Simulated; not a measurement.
**CNPSe: single-point calculation**

System: CNPSe, SMILES N#P.[C][Se].
Method: wB97X/aug-pcseg-1, RKS.

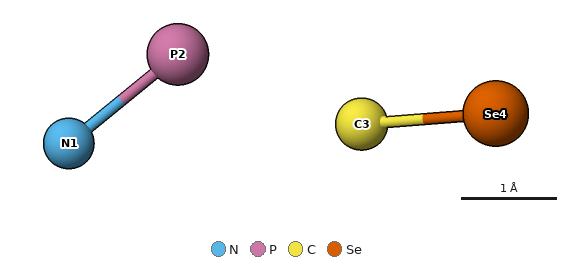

The structure (ball-and-stick view, seen on its broad side; atoms are numbered from 1 in the order of the input).

## Input
```yaml
crystal:
  periodic: [false, false, false]
  atoms:
    - {symbol: N, position_ang: [1.161460, 1.244680, -1.190750]}
    - {symbol: P, position_ang: [0.668820, 0.811510, 0.140260]}
    - {symbol: C, position_ang: [-0.311770, -1.030720, 0.346000]}
    - {symbol: Se, position_ang: [-1.861490, -1.410780, 0.901340]}
basis:
  gaussian:
    orbitals: aug-pcseg-1.json
magnetization:
  spin_polarized: false
  initial_magnetization: 0
hamiltonian:
  xc: {name: wB97X}
```

Machine: 1 thread of Intel Xeon @ 2.50GHz (Skylake/Cascade Lake), 189 GiB of memory available, shared host.

Command:
```bash
dft run input.yaml --threads 1 --pin off --max-ram 2610MiB --events-out events.jsonl --progress --plain --runs-dir runs
```

## Log
```
Functional definition: wB97X
  name "wB97X"
  parameter omega = 0.3/bohr
  parameter cx = 0.157706
  parameter cx1 = 0.726479
  parameter cx2 = 1.04760
  parameter cx3 = -5.70635
  parameter cx4 = 13.2794
  parameter css1 = -4.33879
  parameter css2 = 18.2308
  parameter css3 = -31.7430
  parameter css4 = 17.2901
  parameter cos1 = 2.37031
  parameter cos2 = -11.3995
  parameter cos3 = 6.58405
  parameter cos4 = -3.78132
  exchange = spin_sum(e_x_unif_sr(omega)*poly(b97_u_x, 1 - cx, cx1, cx2, cx3, cx4)) + cx*exact_x_sr(omega)
      + exact_x_lr(omega)
  correlation = spin_sum(e_c_pw_same_spin*poly(b97_u_same, 1, css1, css2, css3, css4))
      + integral(e_c_pw_opposite_spin*poly(b97_u_opposite, 1, cos1, cos2, cos3, cos4))
1084 factors; their error is unknown
379 factors; integrals over basis functions are off by at most 2.3e-5 eV
mean field evaluation 1: about -77142.4829 eV, gradient 6.2e1 eV
mean field evaluation 2: about -77065.4129 eV, gradient 1.5e2 eV
mean field evaluation 4: about -77150.9986 eV, gradient 1.7e1 eV
mean field evaluation 8: about -77151.7983 eV, gradient 1.0e-1 eV
mean field evaluation 16: about -77152.0997 eV, gradient 2.9e-3 eV
mean field -77152.09965181 eV, -2835.2873666327 hartree, gradient 5.4e-5 eV, S^2 0.000000; 0 other end points of the search recorded, 0 dependent functions left out
reference -77152.09959346 eV, -2835.2873644884 hartree; 31, 31 occupied and 78, 78 virtual orbitals, 1084 factors
Total energy: -77152.09959346 eV, -2835.2873644884 hartree
```

## Summary

- outcome: converged
- total energy: −2835.287364 hartree
- basis functions: 109
- SCF solution under orbital rotations: stable
- wall time: 17 s
- peak memory: 0.33 GiB
